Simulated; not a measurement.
## Single-point calculation, with input and output: InGa3P4

- system: InGa3P4 (I-42m, 8 atoms in the cell)
- method: DFT PBE, scalar-relativistic, plane waves, PAW, no spin polarisation

The structure was made by a generator, so it may or may not be a known phase. Figures and captions count atoms from 1; the log counts them from 0 in places.

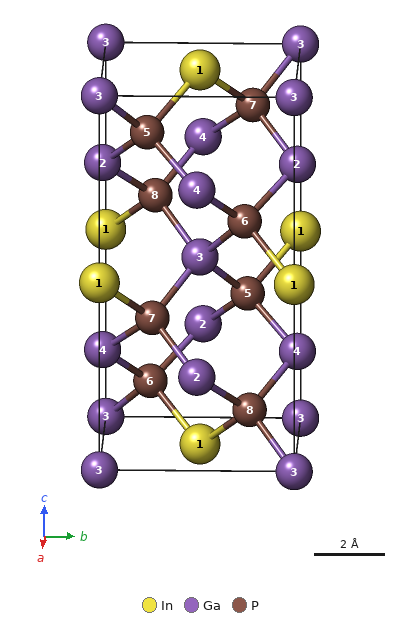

**Figure 1.** The input geometry (ball-and-stick view of the cell 2 times as large as that of the calculation, set on its symmetry axes, seen at an oblique angle; atoms are numbered from 1 in the order of the input). An atom can appear more than once, as a periodic image.

## The input
```yaml
crystal:
  lattice:
    - [-2.810222, 2.810222, 5.6101079]
    - [2.810222, -2.810222, 5.6101079]
    - [2.810222, 2.810222, -5.6101079]
  atoms:
    - { symbol: In, position: [0.5, 0.5, 0.0] }
    - { symbol: Ga, position: [0.75, 0.25, 0.5] }
    - { symbol: Ga, position: [0.0, 0.0, 0.0] }
    - { symbol: Ga, position: [0.25, 0.75, 0.5] }
    - { symbol: P, position: [0.10673, 0.632964, 0.0] }
    - { symbol: P, position: [0.367036, 0.367036, 0.473766] }
    - { symbol: P, position: [0.632964, 0.10673, 0.0] }
    - { symbol: P, position: [0.89327, 0.89327, 0.526234] }
basis:
  ecutwfc: 420
kpoints:
  mp_grid: { grid: [8, 8, 8] }
  band_path: { path: [VBM, CBM], npoints: 2 }
hamiltonian:
  xc: pbe
scf:
  occupations: { method: gaussian, width: 0.02 }
output:
  forces: false
  stress: false
  eigenvalues: true
checkpoint:
  read: start.run
  write: ck
  compress: false
  write_wavefunctions: false
  write_every: 100000
```

Machine: 4 threads of Arm Neoverse V1, 24 GiB of memory available, shared host.

Run as:
```bash
dft run input.yaml --threads 4 --pin off --max-ram 8192MiB --backend cpu --events-out ev --progress --plain --runs-dir out
```

## Log
```
Warning: checkpoint.read: basis.xc_grid differs: saved 2, current 1 (points along each axis for each point of the dense box; where the key is left out runs that use forces, runs that use the stress, dielectric runs by a finite field, finite-displacement phonons, runs of phonons.displacement_patterns under a GGA or a meta-GGA, phonons by method: dfpt, dielectric runs by the response, runs on support functions, runs on PAW files under a meta-GGA or a hybrid on one, runs at kind: all_electron or under a hybrid on a GGA, runs under a text's formulas of a gradient, and runs on PAW files that evaluate rPW86 or Becke's exchange or LYP's correlation can take a finer level, which can go by the root key accuracy; a number is taken as typed: the saved number, typed, holds this deck to the state's level, where the deck is accepted there); the SCF iterates at this deck's level from the saved density; a trajectory continued from that state goes on on another energy surface; basis.xc_grid: 2, typed and accepted, keeps it on the saved one
Engine: dft, aarch64-unknown-linux-gnu
Pseudopotentials: kind: paw
Pseudopotential: In, paw, valence charge 13, recommended cutoff 420 eV (normal), In.paw
Pseudopotential: Ga, paw, valence charge 13, recommended cutoff 420 eV (normal), Ga.paw
Pseudopotential: P, paw, valence charge 5, recommended cutoff 420 eV (normal), P.paw
Functional definition: PBE
  parameter kappa = 0.804
  parameter beta = 0.06672455060314922
  exchange = pbe_x(kappa = kappa, mu = beta*pi^2/3)
  correlation = pbe_c(beta = beta)
Crystal: 8 atoms, lattice volume = 177.220 Å³
Basis set: ecut = 420 eV, 3491 PW (Γ)
Bands: 44, of which v1, the nominal top of the filled ones, is band 36 counted from 1 (35 counted from 0)
Symmetry: 8 space group operations
Space group: I-42m (ITA 121), of the structure as read, at distance tolerance 5.6e-5 Å
k-points: 59 of 512 (time reversal used)
Non-local potential: In, projectors of the file, l = 0: 2, l = 1: 2, l = 2: 2, l = 3: 2
Non-local potential: Ga, projectors of the file, l = 0: 2, l = 1: 2, l = 2: 3, l = 3: 1
Non-local potential: P, projectors of the file, l = 0: 2, l = 1: 2, l = 2: 2
PAW form: soft (Blöchl's): semilocal exchange-correlation on the pseudo side does not see the compensation charge
PAW one-centre angular grid: In, 590 points (default); XC on 64 Gauss nodes
PAW one-centre angular grid: Ga, 590 points (default); XC on 64 Gauss nodes
PAW one-centre angular grid: P, 110 points (default); XC on 64 Gauss nodes
Initial density: read from a saved state, or passed on in memory by an earlier SCF of this step, an earlier step, the calling program or the single point that the run made first
Initial wavefunctions: pseudopotential atomic-orbital guess
Functional: x = pbe(κ = 0.804, μ = 0.2195149727645171), c = pbe(β = 0.06672455060314922)
iter 1 solved again at ethr=8.96e-7 eV; its pass at ethr=3.10e-3 eV (dr2=6.45e-4 eV) is discarded
SCF iter   1: F=—  HF=-19972.581359 eV  |F-HF|=—  |Δ(HF+E_count)|=         —  Δρ=3.40e-6  dr2=1.24e-8  ethr=8.96e-7  ⟨swp⟩=3.2  Hψ=17965  notcnv=0
eigensolver tolerance schedule: the retry pair's looser diagonalisation over-reported the residual by 51882.16 of it (diagonalisation noise at an unbounded share of the residual, at the tolerance the schedule requests for it); recorded, not acted on — ethr = c·dr2/N_el stays at c = 1.0e-1
preconditioner: auto → Resta (q_TF=auto, 2.348 Å⁻¹)  ε∞=4.0  [insulator: Δε(μ)=1.157 eV  Ē_g=13.610 eV  σ=0.020 eV  W_gap=1.00  n_scr=36 (ndim 8)  ℏωp=23.7 eV  f_vac=0.012  D(μ)=0.00/eV (n_scr^D=0)  ε∞_Penn≈4.0]
SCF iter   2: F=—  HF=-19972.581353 eV  |F-HF|=—  |Δ(HF+E_count)|=   6.41e-6  Δρ=2.49e-6  dr2=7.77e-9  ethr=1.73e-11  ⟨swp⟩=8.0  Hψ=11486  notcnv=0
SCF iter   3: F=-19972.581353 eV  HF=-19972.581353 eV  |F-HF|=4.39e-9  |Δ(HF+E_count)|=  3.27e-11  Δρ=1.28e-6  dr2=2.18e-9  ethr=1.08e-11  ⟨swp⟩=1.0  Hψ=7065  notcnv=0
SCF 1 converged in 3 iterations: F = -19972.581353 eV  dr2 = 2.18e-9
  greatest PAW one-centre occupation: 0.994 electrons in one spin orbital (limit 2), on the Ga atom at site 3 (counted from 0), in its partial waves of l = 2
NSCF: frozen V_eff on 30 k-points
NSCF: frozen V_eff on 30 k-points
NSCF: frozen V_eff on 30 k-points
NSCF: frozen V_eff on 3 k-points
NSCF: frozen V_eff on 12 k-points
NSCF: frozen V_eff on 6 k-points
NSCF: frozen V_eff on 3 k-points
NSCF: frozen V_eff on 3 k-points
NSCF: frozen V_eff on 3 k-points
NSCF: frozen V_eff on 3 k-points
SCF converged after 3 iterations
Free energy (F): -19972.581353 eV
Harris-Foulkes:  -19972.581353 eV  (|F-HF|=4.39e-9)
Internal energy: -19972.581353 eV  (E = F + TS)
E sigma→0 (E₀):  -19972.581353 eV
Fermi energy:    7.255742 eV
--- Per-component energies (eV) ---
  E_band       = -249.598300
  E_kinetic    = 868.226098
  E_local      = -8108.041372  (includes V_loc(G=0)·N_el)
  E_nonlocal   = 1778.023087
  E_hartree    = 3648.716177
  E_xc         = -666.774519
  E_vxc        = -514.097842  (∫ρ·V_xc dr)
  E_paw        = -12401.223106  (= ΣΔE_a)
  E_vpaw       = -1571.138767  (= ΣTr[D̂ρ^β])
  E_aug_tail   = -0.000265  (compensation charges beyond the density's cutoff)
  E_ewald      = -5091.507454
  E_smearing   = -0.000000  (= −TS)
  E_closure    = -0.000000  (closes the sum)
  Σ components = -19972.581353   (vs F -19972.581353, Δ=0.00e0)
--- Band table (eV; the first three rows and the last of 59) ---
  k-point 0: bands = ["-7.9065", "-7.8892", "-7.8892", "-7.8220", "-7.8220", "-7.7873", "-7.7777", "-7.7746", "-7.7644", "-7.7566", "-7.7566", "-7.7551", "-7.7429", "-7.6979", "-7.6820", "-7.4396", "-7.4396", "-7.4337", "-7.3175", "-7.3130", "-5.3330", "-2.6673", "-2.5833", "-2.5833", "0.0926", "0.2221", "1.0623", "3.3640", "3.4604", "3.4957", "3.4957", "4.2361", "4.2361", "6.6267", "6.6773", "6.6773", "7.8340", "8.4228", "8.6328", "10.5939", "10.5939", "10.6261", "11.2280", "11.2367"]
  k-point 1: bands = ["-7.9025", "-7.8883", "-7.8850", "-7.8282", "-7.8209", "-7.7926", "-7.7760", "-7.7732", "-7.7638", "-7.7615", "-7.7551", "-7.7528", "-7.7442", "-7.6973", "-7.6818", "-7.4431", "-7.4410", "-7.4372", "-7.3169", "-7.3127", "-5.2082", "-2.7624", "-2.7523", "-2.6468", "0.1608", "0.3718", "1.0930", "3.1829", "3.2297", "3.6424", "4.0825", "4.1815", "4.4012", "5.5408", "6.3077", "6.6220", "8.4618", "8.7996", "9.4082", "10.4482", "10.5773", "10.7386", "10.8325", "11.1045"]
  k-point 2: bands = ["-7.8935", "-7.8866", "-7.8753", "-7.8427", "-7.8184", "-7.8049", "-7.7751", "-7.7693", "-7.7681", "-7.7628", "-7.7515", "-7.7515", "-7.7472", "-7.6960", "-7.6818", "-7.4502", "-7.4447", "-7.4431", "-7.3154", "-7.3115", "-4.8471", "-3.1045", "-3.0742", "-2.6987", "0.3074", "0.4950", "0.9998", "3.0434", "3.6096", "3.8255", "4.0074", "4.5316", "4.9142", "4.9739", "5.4713", "6.4351", "8.7874", "9.4336", "9.8847", "9.9743", "10.7548", "10.9787", "11.0117", "11.1058"]
  k-point 58: bands = ["-7.9022", "-7.9022", "-7.8916", "-7.8161", "-7.8161", "-7.7944", "-7.7865", "-7.7753", "-7.7691", "-7.7599", "-7.7494", "-7.7494", "-7.7420", "-7.6963", "-7.6798", "-7.4427", "-7.4333", "-7.4333", "-7.3175", "-7.3125", "-4.4649", "-4.2805", "-2.6624", "-2.6624", "0.0868", "0.5628", "2.9971", "3.1119", "4.1325", "4.1733", "4.1733", "4.3600", "4.9286", "4.9286", "5.3728", "5.3728", "8.4481", "8.4481", "8.5183", "8.7399", "8.9023", "8.9577", "10.0923", "10.3216"]
```

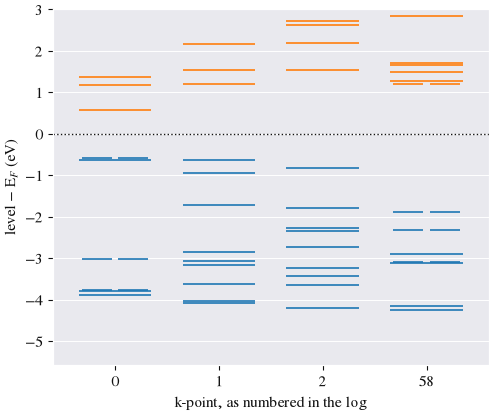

**Figure 2.** Kohn–Sham levels near the Fermi level (dotted) at the few k-points that the log prints; levels within 0.02 eV of each other stand side by side. Among these points the highest filled and lowest empty levels are 1.16 eV apart, which is the gap on the mesh.

## Results in brief

```tsv
quantity	value
outcome	converged
space group (tolerance 0.01 Å)	I-42m (121)
electrons treated	72
free energy	−19972.5814 eV
Fermi energy	7.256 eV
gap on the k-point mesh	1.16 eV
gap on the band path	1.16 eV
wall time	23 s (CPU time 89 s)
peak memory	0.69 GiB
```
